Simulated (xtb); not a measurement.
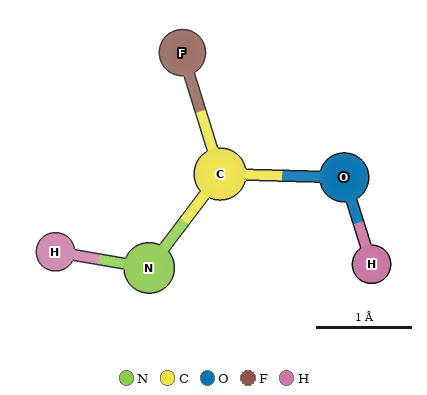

Fig. 1: The structure (ball-and-stick view, seen on its broad side).

## Energy and gradient calculation, with input and output: CH2FNO

The run: energy and gradient calculation of CH2FNO, SMILES N=C(O)F. Method and program: GFN-FF (xtb 6.7.1 later snapshot).

The geometry comes from this level: GFN2-xTB.

The program's output:
```
* xtb version 6.7.1
   ID    Z sym.   atoms
    1    7 N      1
    2    6 C      2
    3    8 O      3
    4    9 F      4
    5    1 H      5, 6

           -------------------------------------------------
          |                Calculation Setup                |
           -------------------------------------------------

          program call               : xtb struc.xyz --chrg 0 --uhf 0 --grad --gfnff
          coordinate file            : struc.xyz
          omp threads                :                     1

          ==================== Thresholds ====================
          CN  :   150.00000
          rep :   500.00000
          disp:  2500.00000
          HB1 :   250.00000
          HB2 :   450.00000

          Pauling EN used:
          Z : 1  EN :  2.20
          Z : 6  EN :  2.55
          Z : 7  EN :  3.04
          Z : 8  EN :  3.44
          Z : 9  EN :  3.98
          electric field strengths (au): 0.000

           -------------------------------------------------
          |           Force Field Initialization            |
           -------------------------------------------------

          distances ...
          ----------------------------------------
          generating topology and atomic info file ...
          pair mat ...
          computing topology distances matrix with Floyd-Warshall algo ...
          making topology EEQ charges ...
          #fragments for EEQ constrain: 1
          ----------------------------------------
          generating topology and atomic info file ...
          pair mat ...
          computing topology distances matrix with Floyd-Warshall algo ...
          making topology EEQ charges ...
          #fragments for EEQ constrain: 1
          rings ...
          # BATM   10
          # H in HB   2

  atom   neighbors  erfCN metchar sp-hybrid imet pi  qest     coordinates
    1  N       2    1.93   0.00         2    0    1  -0.213   -0.355004    1.754271   -0.862868
    2  C       3    2.79   0.00         2    0    1   0.276   -0.166220   -0.443292   -0.077252
    3  O       2    1.92   0.00         3    0    1  -0.384    1.291080   -1.171290    1.803025
    4  F       1    0.98   0.00         0    0    1  -0.193   -1.417786   -2.459649   -1.013196
    5  H       1    0.98   0.00         0    0    0   0.216   -1.545872    2.052224   -2.324477
    6  H       1    0.97   0.01         0    0    0   0.297    2.193783    0.267755    2.474785

          #atoms :   6
          #bonds :   5
          #angl  :   5
          #tors  :   5
          #nmol  :   1
          #optfrag :   1
           -------------------------------------------------
          |                   G F N - F F                   |
          |          A general generic force-field          |
          |                  Version 1.0.3                  |
           -------------------------------------------------
          Number of HB bonds (bound hydrogen)     2
          Number of HB bonds (unbound hydrogen)   4
          Number of XB bonds                      0

 E+G (total)                   0 d,  0 h,  0 min,  0.000 sec
 distance/D3 list               ...        0 min,  0.000 sec (  0.983%)
 non bonded repulsion           ...        0 min,  0.000 sec (  5.654%)
 dCN                            ...        0 min,  0.000 sec (  9.393%)
 EEQ energy and q               ...        0 min,  0.000 sec ( 12.680%)
 D3                             ...        0 min,  0.000 sec (  8.736%)
 EEQ gradient                   ...        0 min,  0.000 sec (  2.661%)
 bonds                          ...        0 min,  0.000 sec (  9.310%)
 bend and torsion               ...        0 min,  0.000 sec ( 10.997%)
 bonded ATM                     ...        0 min,  0.000 sec (  2.842%)
 HB/XB (incl list setup)        ...        0 min,  0.000 sec ( 26.042%)

         :::::::::::::::::::::::::::::::::::::::::::::::::::::
         ::                     SUMMARY                     ::
         :::::::::::::::::::::::::::::::::::::::::::::::::::::
         :: total energy              -0.926116563172 Eh    ::
         :: gradient norm              0.073624275863 Eh/a0 ::
         ::.................................................::
         :: bond energy               -0.890580555195 Eh    ::
         :: angle energy               0.003274125232 Eh    ::
         :: torsion energy             0.000000077572 Eh    ::
         :: repulsion energy           0.068120693648 Eh    ::
         :: electrostat energy        -0.105542194989 Eh    ::
         :: dispersion energy         -0.001358054931 Eh    ::
         :: HB energy                  0.000000000000 Eh    ::
         :: XB energy                  0.000000000000 Eh    ::
         :: bonded atm energy         -0.000030654509 Eh    ::
         :: external energy            0.000000000000 Eh    ::
         :: add. restraining           0.000000000000 Eh    ::
         :: total charge               0.000000000000 e     ::
         :::::::::::::::::::::::::::::::::::::::::::::::::::::

           -------------------------------------------------
          |                Property Printout                |
           -------------------------------------------------

molecular dipole:
                 x           y           z       tot (Debye)
 q only:        0.152       0.872      -0.050       2.255

           -------------------------------------------------
          | TOTAL ENERGY               -0.926116563172 Eh   |
          | GRADIENT NORM               0.073624275863 Eh/α |
           -------------------------------------------------
########################################################################
[WARNING] Runtime exception occurred
-1- gfnff_setup: Could not read topology file.
########################################################################

------------------------------------------------------------------------
------------------------------------------------------------------------
 total:
 *  cpu-time:     0 d,  0 h,  0 min,  0.003 sec
 * ratio c/w:     0.999 speedup
 SCF:
 *  cpu-time:     0 d,  0 h,  0 min,  0.000 sec
 * ratio c/w:     0.997 speedup
```

This output came from the following input.

Input (struc.xyz):
```
6

N     -0.18786000     0.92832000    -0.45661000
C     -0.08796000    -0.23458000    -0.04088000
O      0.68321000    -0.61982000     0.95412000
F     -0.75026000    -1.30159000    -0.53616000
H     -0.81804000     1.08599000    -1.23006000
H      1.16090000     0.14169000     1.30960000
```

Command:
```bash
xtb struc.xyz --chrg 0 --uhf 0 --grad --gfnff > xtb.out 2> xtb.err
```

Results in brief:

```tsv
quantity	value
outcome	converged
total energy	−0.926117 hartree
dispersion energy	−0.001358 hartree
largest force	2.300 eV/Å
dipole moment	2.25 D
hardware	1 thread of Arm Neoverse V1, 24 GiB of memory available, shared host
peak memory	0.073 GiB
```
